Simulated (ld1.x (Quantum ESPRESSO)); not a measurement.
# A TM potential for molybdenum, from input to tests, part 2 of 2

Do these settings give a usable potential? It is generated, then checked for transferability, scattering, ghosts and hardness.

ld1.x (Quantum ESPRESSO) 7.5; PBE, scalar-relativistic. Step numbers count through all parts.

## Step 3: Transferability test

Input file Mo.test.in:

```
 &input
   title='Mo', zed=42., rel=1, dft='PBE', iswitch=2,
   config='[Kr] 4d5 5s1 5p0'
 /
 &test
   file_pseudo='Mo.UPF', nconf=8,
   configts(1)='4s2 4p6 4d5 5s1 5p0',
   configts(2)='4s2 4p6 4d5 5s0 5p0',
   configts(3)='4s2 4p6 4d4 5s0 5p0',
   configts(4)='4s2 4p6 4d3 5s0 5p0',
   configts(5)='4s2 4p5 4d5 5s1 5p0',
   configts(6)='4s2 4p6 4d4 5s2 5p0',
   configts(7)='4s2 4p6 4d6 5s0 5p0',
   configts(8)='4s2 4p6 4d2 5s0 5p0'
 /
```

On the command line:

```sh
$ ld1.x < Mo.test.in > Mo.test.out
```

Mo.test.out, the pseudopotential blocks:

```text
     ---------------------- Testing the pseudopotential ----------------------

     Mo
     scalar relativistic calculation

     atomic number is 42.00   valence charge is 14.00
     dft =PBE   lsd =0 sic =0 latt =0  beta=0.20 tr2=1.0E-14
     mesh =1229 r(mesh) = 100.71859 xmin = -7.00 dx = 0.01250

     n l     nl             e AE (Ry)        e PS (Ry)    De AE-PS (Ry)
     1 0     4S   1( 2.00)       -4.72938       -4.72943        0.00005
     2 1     4P   1( 6.00)       -2.82861       -2.82865        0.00004
     3 2     4D   1( 5.00)       -0.27582       -0.27580       -0.00002
     2 0     5S   1( 1.00)       -0.30034       -0.30769        0.00735  !
     3 1     5P   1( 0.00)       -0.07669       -0.07828        0.00159

     eps = 5.8E-15  iter = 24

     Etot =   -8097.243804 Ry,   -4048.621902 Ha, -110168.614336 eV
     Etotps =  -144.769552 Ry,     -72.384776 Ha,   -1969.690096 eV

     Ekin =      45.050037 Ry,      22.525019 Ha,     612.936985 eV
     Encl =    -274.222696 Ry,    -137.111348 Ha,   -3730.989848 eV
     Ehrt =     112.259311 Ry,      56.129656 Ha,    1527.365741 eV
     Ecxc =     -25.772802 Ry,     -12.886401 Ha,    -350.656840 eV
     (Ecc =      -8.381714 Ry,      -4.190857 Ha,    -114.039022 eV)
     Epseu=      -2.083402 Ry,      -1.041701 Ha,     -28.346134 eV

     ---------------------- End of pseudopotential test ----------------------

     ---------------------- Testing the pseudopotential ----------------------

     Mo
     scalar relativistic calculation

     atomic number is 42.00   valence charge is 14.00
     dft =PBE   lsd =0 sic =0 latt =0  beta=0.20 tr2=1.0E-14
     mesh =1229 r(mesh) = 100.71859 xmin = -7.00 dx = 0.01250

     n l     nl             e AE (Ry)        e PS (Ry)    De AE-PS (Ry)
     1 0     4S   1( 2.00)       -5.22677       -5.24130        0.01453  !
     2 1     4P   1( 6.00)       -3.32867       -3.34228        0.01362  !
     3 2     4D   1( 5.00)       -0.76541       -0.77841        0.01300  !
     2 0     5S   1( 0.00)       -0.72238       -0.74768        0.02530  !
     3 1     5P   1( 0.00)       -0.43422       -0.45475        0.02053  !

     eps = 6.6E-15  iter = 22

     Etot =   -8096.737397 Ry,   -4048.368698 Ha, -110161.724320 eV
     Etotps =  -144.246843 Ry,     -72.123421 Ha,   -1962.578279 eV
     dEtot_ae =       0.506407 Ry
     dEtot_ps =       0.522709 Ry,   Delta E=      -0.016302 Ry

     Ekin =      45.272274 Ry,      22.636137 Ha,     615.960665 eV
     Encl =    -267.311169 Ry,    -133.655585 Ha,   -3636.953739 eV
     Ehrt =     105.370835 Ry,      52.685418 Ha,    1433.643250 eV
     Ecxc =     -25.438392 Ry,     -12.719196 Ha,    -346.106958 eV
     (Ecc =      -8.381714 Ry,      -4.190857 Ha,    -114.039022 eV)
     Epseu=      -2.140391 Ry,      -1.070195 Ha,     -29.121497 eV

     ---------------------- End of pseudopotential test ----------------------

     ---------------------- Testing the pseudopotential ----------------------

     Mo
     scalar relativistic calculation

     atomic number is 42.00   valence charge is 14.00
     dft =PBE   lsd =0 sic =0 latt =0  beta=0.20 tr2=1.0E-14
     mesh =1229 r(mesh) = 100.71859 xmin = -7.00 dx = 0.01250

     n l     nl             e AE (Ry)        e PS (Ry)    De AE-PS (Ry)
     1 0     4S   1( 2.00)       -6.08228       -6.09685        0.01458  !
     2 1     4P   1( 6.00)       -4.17108       -4.18542        0.01435  !
     3 2     4D   1( 4.00)       -1.53074       -1.54641        0.01567  !
     2 0     5S   1( 0.00)       -1.30116       -1.33810        0.03693  !
     3 1     5P   1( 0.00)       -0.93263       -0.96581        0.03317  !

     eps = 6.2E-15  iter = 25

     Etot =   -8095.600994 Ry,   -4047.800497 Ha, -110146.262764 eV
     Etotps =  -143.095814 Ry,     -71.547907 Ha,   -1946.917730 eV
     dEtot_ae =       1.642810 Ry
     dEtot_ps =       1.673738 Ry,   Delta E=      -0.030928 Ry

     Ekin =      43.807382 Ry,      21.903691 Ha,     596.029799 eV
     Encl =    -255.027735 Ry,    -127.513867 Ha,   -3469.829098 eV
     Ehrt =      94.948672 Ry,      47.474336 Ha,    1291.842494 eV
     Ecxc =     -24.693206 Ry,     -12.346603 Ha,    -335.968181 eV
     (Ecc =      -8.381714 Ry,      -4.190857 Ha,    -114.039022 eV)
     Epseu=      -2.130927 Ry,      -1.065464 Ha,     -28.992743 eV

     ---------------------- End of pseudopotential test ----------------------

     ---------------------- Testing the pseudopotential ----------------------

     Mo
     scalar relativistic calculation

     atomic number is 42.00   valence charge is 14.00
     dft =PBE   lsd =0 sic =0 latt =0  beta=0.20 tr2=1.0E-14
     mesh =1229 r(mesh) = 100.71859 xmin = -7.00 dx = 0.01250

     n l     nl             e AE (Ry)        e PS (Ry)    De AE-PS (Ry)
     1 0     4S   1( 2.00)       -7.07800       -7.08957        0.01157  !
     2 1     4P   1( 6.00)       -5.14642       -5.15876        0.01234  !
     3 2     4D   1( 3.00)       -2.41857       -2.43427        0.01569  !
     2 0     5S   1( 0.00)       -1.96231       -2.01023        0.04792  !
     3 1     5P   1( 0.00)       -1.51918       -1.56465        0.04547  !

     eps = 9.6E-15  iter = 19

     Etot =   -8093.635334 Ry,   -4046.817667 Ha, -110119.518600 eV
     Etotps =  -141.114248 Ry,     -70.557124 Ha,   -1919.957159 eV
     dEtot_ae =       3.608470 Ry
     dEtot_ps =       3.655303 Ry,   Delta E=      -0.046833 Ry

     Ekin =      41.550667 Ry,      20.775334 Ha,     565.325627 eV
     Encl =    -240.564819 Ry,    -120.282410 Ha,   -3273.051105 eV
     Ehrt =      83.762458 Ry,      41.881229 Ha,    1139.646302 eV
     Ecxc =     -23.787857 Ry,     -11.893928 Ha,    -323.650276 eV
     (Ecc =      -8.381714 Ry,      -4.190857 Ha,    -114.039022 eV)
     Epseu=      -2.074698 Ry,      -1.037349 Ha,     -28.227707 eV

     ---------------------- End of pseudopotential test ----------------------

     ---------------------- Testing the pseudopotential ----------------------

     Mo
     scalar relativistic calculation

     atomic number is 42.00   valence charge is 14.00
     dft =PBE   lsd =0 sic =0 latt =0  beta=0.20 tr2=1.0E-14
     mesh =1229 r(mesh) = 100.71859 xmin = -7.00 dx = 0.01250

     n l     nl             e AE (Ry)        e PS (Ry)    De AE-PS (Ry)
     1 0     4S   1( 2.00)       -5.59775       -5.59793        0.00018
     2 1     4P   1( 5.00)       -3.67238       -3.67253        0.00015
     3 2     4D   1( 5.00)       -1.01033       -1.01256        0.00223
     2 0     5S   1( 1.00)       -0.82307       -0.84299        0.01992  !
     3 1     5P   1( 0.00)       -0.50063       -0.51405        0.01342  !

     eps = 1.0E-15  iter = 17

     Etot =   -8094.012300 Ry,   -4047.006150 Ha, -110124.647487 eV
     Etotps =  -141.535878 Ry,     -70.767939 Ha,   -1925.693727 eV
     dEtot_ae =       3.231504 Ry
     dEtot_ps =       3.233673 Ry,   Delta E=      -0.002170 Ry

     Ekin =      45.556675 Ry,      22.778338 Ha,     619.830145 eV
     Encl =    -261.316314 Ry,    -130.658157 Ha,   -3555.389573 eV
     Ehrt =     101.445943 Ry,      50.722971 Ha,    1380.242364 eV
     Ecxc =     -24.895097 Ry,     -12.447548 Ha,    -338.715047 eV
     (Ecc =      -8.381714 Ry,      -4.190857 Ha,    -114.039022 eV)
     Epseu=      -2.327086 Ry,      -1.163543 Ha,     -31.661616 eV

     ---------------------- End of pseudopotential test ----------------------

     ---------------------- Testing the pseudopotential ----------------------

     Mo
     scalar relativistic calculation

     atomic number is 42.00   valence charge is 14.00
     dft =PBE   lsd =0 sic =0 latt =0  beta=0.20 tr2=1.0E-14
     mesh =1229 r(mesh) = 100.71859 xmin = -7.00 dx = 0.01250

     n l     nl             e AE (Ry)        e PS (Ry)    De AE-PS (Ry)
     1 0     4S   1( 2.00)       -4.93174       -4.92177       -0.00997  !
     2 1     4P   1( 6.00)       -3.02022       -3.01159       -0.00863  !
     3 2     4D   1( 4.00)       -0.41543       -0.40901       -0.00642  !
     2 0     5S   1( 2.00)       -0.35854       -0.36196        0.00342
     3 1     5P   1( 0.00)       -0.10539       -0.10360       -0.00179

     eps = 9.7E-15  iter = 14

     Etot =   -8097.229206 Ry,   -4048.614603 Ha, -110168.415717 eV
     Etotps =  -144.763608 Ry,     -72.381804 Ha,   -1969.609227 eV
     dEtot_ae =       0.014598 Ry
     dEtot_ps =       0.005944 Ry,   Delta E=       0.008654 Ry

     Ekin =      43.839298 Ry,      21.919649 Ha,     596.464031 eV
     Encl =    -271.056784 Ry,    -135.528392 Ha,   -3687.915420 eV
     Ehrt =     109.996624 Ry,      54.998312 Ha,    1496.580305 eV
     Ecxc =     -25.528788 Ry,     -12.764394 Ha,    -347.336857 eV
     (Ecc =      -8.381714 Ry,      -4.190857 Ha,    -114.039022 eV)
     Epseu=      -2.013957 Ry,      -1.006979 Ha,     -27.401286 eV

     ---------------------- End of pseudopotential test ----------------------

     ---------------------- Testing the pseudopotential ----------------------

     Mo
     scalar relativistic calculation

     atomic number is 42.00   valence charge is 14.00
     dft =PBE   lsd =0 sic =0 latt =0  beta=0.20 tr2=1.0E-14
     mesh =1229 r(mesh) = 100.71859 xmin = -7.00 dx = 0.01250

     n l     nl             e AE (Ry)        e PS (Ry)    De AE-PS (Ry)
     1 0     4S   1( 2.00)       -4.57216       -4.57974        0.00759  !
     2 1     4P   1( 6.00)       -2.67899       -2.68561        0.00662  !
     3 2     4D   1( 6.00)       -0.16965       -0.17468        0.00504  !
     2 0     5S   1( 0.00)       -0.25380       -0.26475        0.01095  !
     3 1     5P   1( 0.00)       -0.05553       -0.05965        0.00412

     eps = 7.4E-15  iter = 20

     Etot =   -8097.187759 Ry,   -4048.593880 Ha, -110167.851813 eV
     Etotps =  -144.706804 Ry,     -72.353402 Ha,   -1968.836364 eV
     dEtot_ae =       0.056044 Ry
     dEtot_ps =       0.062748 Ry,   Delta E=      -0.006704 Ry

     Ekin =      45.957689 Ry,      22.978844 Ha,     625.286210 eV
     Encl =    -276.646333 Ry,    -138.323166 Ha,   -3763.965109 eV
     Ehrt =     114.073150 Ry,      57.036575 Ha,    1552.044278 eV
     Ecxc =     -25.965487 Ry,     -12.982744 Ha,    -353.278449 eV
     (Ecc =      -8.381714 Ry,      -4.190857 Ha,    -114.039022 eV)
     Epseu=      -2.125823 Ry,      -1.062911 Ha,     -28.923294 eV

     ---------------------- End of pseudopotential test ----------------------

     ---------------------- Testing the pseudopotential ----------------------

     Mo
     scalar relativistic calculation

     atomic number is 42.00   valence charge is 14.00
     dft =PBE   lsd =0 sic =0 latt =0  beta=0.20 tr2=1.0E-14
     mesh =1229 r(mesh) = 100.71859 xmin = -7.00 dx = 0.01250

     n l     nl             e AE (Ry)        e PS (Ry)    De AE-PS (Ry)
     1 0     4S   1( 2.00)       -8.18071       -8.18778        0.00707  !
     2 1     4P   1( 6.00)       -6.22292       -6.23183        0.00891  !
     3 2     4D   1( 2.00)       -3.40343       -3.41777        0.01434  !
     2 0     5S   1( 0.00)       -2.69065       -2.75109        0.06044  !
     3 1     5P   1( 0.00)       -2.17762       -2.23774        0.06013  !

     eps = 3.6E-15  iter = 16

     Etot =   -8090.731820 Ry,   -4045.365910 Ha, -110080.014279 eV
     Etotps =  -138.195469 Ry,     -69.097734 Ha,   -1880.245139 eV
     dEtot_ae =       6.511984 Ry
     dEtot_ps =       6.574083 Ry,   Delta E=      -0.062099 Ry

     Ekin =      38.509486 Ry,      19.254743 Ha,     523.948250 eV
     Encl =    -224.371162 Ry,    -112.185581 Ha,   -3052.725172 eV
     Ehrt =      72.373896 Ry,      36.186948 Ha,     984.697025 eV
     Ecxc =     -22.759468 Ry,     -11.379734 Ha,    -309.658335 eV
     (Ecc =      -8.381714 Ry,      -4.190857 Ha,    -114.039022 eV)
     Epseu=      -1.948222 Ry,      -0.974111 Ha,     -26.506908 eV

     ---------------------- End of pseudopotential test ----------------------
```

Energies count from the reference configuration 4s2 4p6 4d5 5s1 5p0; the error is all-electron less pseudo.

| valence configuration | charge | ΔE all-electron (eV) | error AE − PS (meV) |
| --- | --- | --- | --- |
| 4s2 4p6 4d5 5s0 5p0 | +1 | 6.890 | -222 |
| 4s2 4p6 4d4 5s0 5p0 | +2 | 22.352 | -421 |
| 4s2 4p6 4d3 5s0 5p0 | +3 | 49.096 | -637 |
| 4s2 4p5 4d5 5s1 5p0 | +1 | 43.967 | -30 |
| 4s2 4p6 4d4 5s2 5p0 | 0 | 0.199 | +118 |
| 4s2 4p6 4d6 5s0 5p0 | 0 | 0.763 | -91 |
| 4s2 4p6 4d2 5s0 5p0 | +4 | 88.600 | -845 |

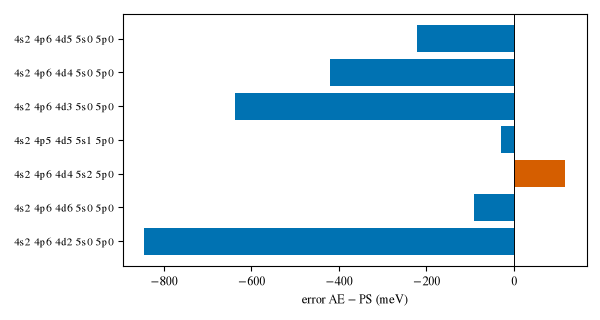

Error of the potential in each test configuration.

## Step 4: Does it scatter like the atom?

Taken from the files of the generation run. The phase is arctan(r·u′/u) with u = r·R, unwrapped, with energies in Ry. A pole is an energy at which the radial function vanishes at the test radius. The pseudo phase is shifted by a multiple of π to meet the all-electron one at the reference energy. Levels narrower than the energy grid can be missing from the poles. The last column is the largest difference on the grid between −1 and +1 Ry.

| channel | radius (bohr) | reference (Ry) | poles AE | poles PS | window around the reference with phases within 0.05 rad (Ry) | largest difference near zero (rad) |
| --- | --- | --- | --- | --- | --- | --- |
| s | 1.50 | -4.73 | -2.24 | -2.28 | below 3.4 | 0.014 |
| p | 1.50 | -2.83 | 0.46 | 0.33 | below 4.5 | 0.010 |
| d | 1.50 | -0.28 | 4.75 | 4.17 | the whole range | 0.007 |

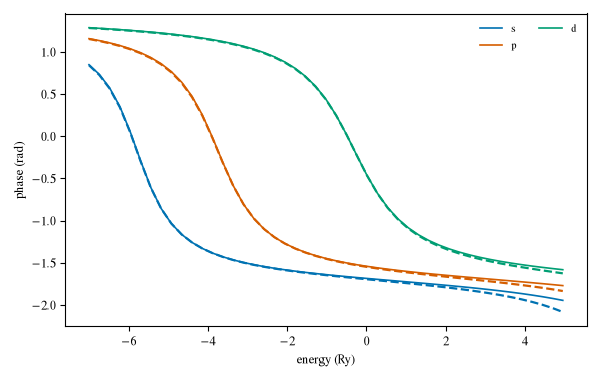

Phases by channel: all-electron solid, pseudo dashed.

## Step 5: Plane-wave convergence, by spherical Bessel functions

A separate test, outside the generator: the pseudo-atom's Hamiltonian at the reference potential is diagonalised in spherical Bessel functions j_l(qr) that vanish at 20 bohr, with q² up to the cutoff.

All-electron valence levels (Ry): 4p -2.8286, 5p -0.0767, 4d -0.2758, 4s -4.7294, 5s -0.3003. The lowest levels of each channel (Ry) by cutoff; the last column sums, over occupied levels, occupation times the distance from the level at 400 Ry. A positive value at high cutoff is not a bound level.

| cutoff (Ry) | p #1 | p #2 | d #1 | s #1 | s #2 | f #1 | Σ f·Δε (mRy) |
| --- | --- | --- | --- | --- | --- | --- | --- |
| 8 | -2.1915 | -0.0478 | 0.0058 | -4.0788 | -0.2546 | 0.1049 | 6585.2 |
| 21 | -2.7567 | -0.0759 | -0.2203 | -4.4823 | -0.2804 | 0.1049 | 1230.7 |
| 40 | -2.7961 | -0.0769 | -0.2730 | -4.6993 | -0.3052 | 0.1049 | 271.8 |
| 70 | -2.8266 | -0.0782 | -0.2758 | -4.7175 | -0.3065 | 0.1049 | 37.3 |
| 100 | -2.8277 | -0.0782 | -0.2758 | -4.7281 | -0.3076 | 0.1049 | 8.7 |
| 110 | -2.8281 | -0.0782 | -0.2758 | -4.7282 | -0.3076 | 0.1049 | 5.7 |
| 160 | -2.8286 | -0.0782 | -0.2758 | -4.7292 | -0.3077 | 0.1049 | 0.7 |
| 200 | -2.8286 | -0.0782 | -0.2758 | -4.7294 | -0.3077 | 0.1049 | 0.2 |
| 400 | -2.8286 | -0.0782 | -0.2758 | -4.7294 | -0.3077 | 0.1049 | 0.0 |

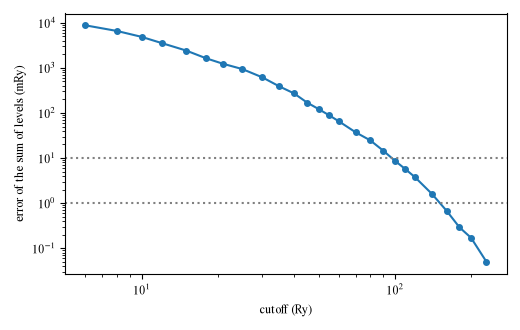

Occupation-weighted error of the valence levels against the cutoff; the dotted lines mark 10 and 1 mRy.

The sum stays within 10 mRy from 100 Ry and within 1 mRy from 160 Ry. The sum leaves out empty levels, which can need more. Ghost test: no level below the all-electron spectrum of its channel (p, d, s, f tested).

## Step 6: What came out

What follows sums up all 2 parts.

| quantity | value |
| --- | --- |
| cutoffs for 10 and 1 mRy, occupied levels | 100 Ry and 160 Ry |
| bound ghosts | none found |
| largest miss of a reference level | 100 meV (5s) |
| largest test error (AE − PS) | -845 meV, for 4s2 4p6 4d2 5s0 5p0 |
| largest phase difference near zero energy, channels read | 0.014 rad |

In words: Already in the reference configuration the 5s level is off by 100 meV; it has no partial wave or projector of its own. By total energies transferability is poor: the largest error is 845 meV on 88.6 eV, for 4s2 4p6 4d2 5s0 5p0. That test lies far up in energy; among those under 40 eV, nearer to bonding, the largest error is 421 meV. It counts as hard, with 100 Ry needed at the looser tolerance. The slowest occupied level is 4s: taken alone it needs 140 Ry to come within 1 mRy, against 100 Ry for 4p. The Bessel-basis test finds no level below the valence levels. Near zero energy the phases of the channels with partial waves agree within 0.014 rad. These are tests on the free atom; a crystal test is still owed.

Cost: the calculation behind this took 2.1 s of wall time on one thread (processor not recorded).
